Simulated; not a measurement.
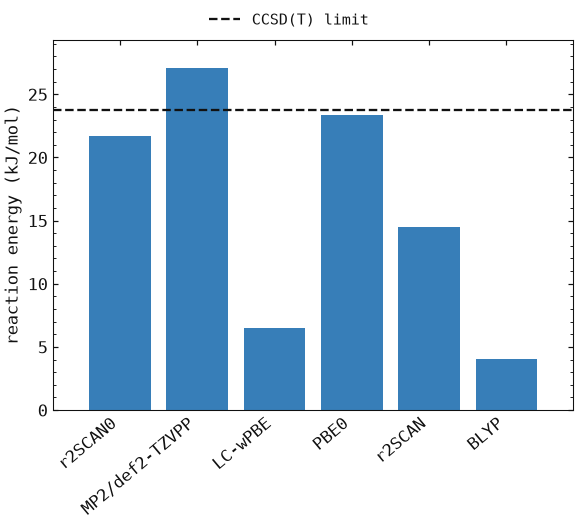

Electronic reaction energy of SbH₂SeF ([F][SbH][SeH]) + HF (F) → SbHF₂ ([F][SbH][F]) + H₂Se ([SeH2]) (SMILES in brackets) at several levels (functionals in def2-TZVPP unless a basis is named), isolated molecules at PBE0-D4 triple-zeta geometries, minima by their frequencies, no zero-point or thermal terms. The line is frozen-core CCSD(T) at the basis limit (MP2 extrapolated from triple and quadruple zeta, plus CCSD(T) less MP2 in a smaller set). The distance of MP2/def2-TZVPP to the limit includes basis error. Core potentials past Kr. The limit lies 4.4 kJ/mol from CCSD(T)/def2-TZVPP, so the line itself is uncertain by a part of that.

> Which level comes closest to the line (CCSD(T) limit), and which misses most?

Closest PBE0 (23.4 kJ/mol), against 23.8 kJ/mol; farthest BLYP (4.0 kJ/mol).

> Give the values.

| level | kJ/mol | less CCSD(T) limit |
| --- | --- | --- |
| r2SCAN0 | 21.7 | −2.1 |
| MP2/def2-TZVPP | 27.1 | 3.3 |
| LC-wPBE | 6.5 | −17.3 |
| PBE0 | 23.4 | −0.4 |
| r2SCAN | 14.5 | −9.3 |
| BLYP | 4.0 | −19.8 |
| CCSD(T) limit | 23.8 | 0.0 |

Known limits of this run: no scalar relativity up to krypton; outer-core shells are correlated without core-valence functions, which makes the correlated values less sure; spin-orbit coupling is left out, and with Sb it can shift these values.
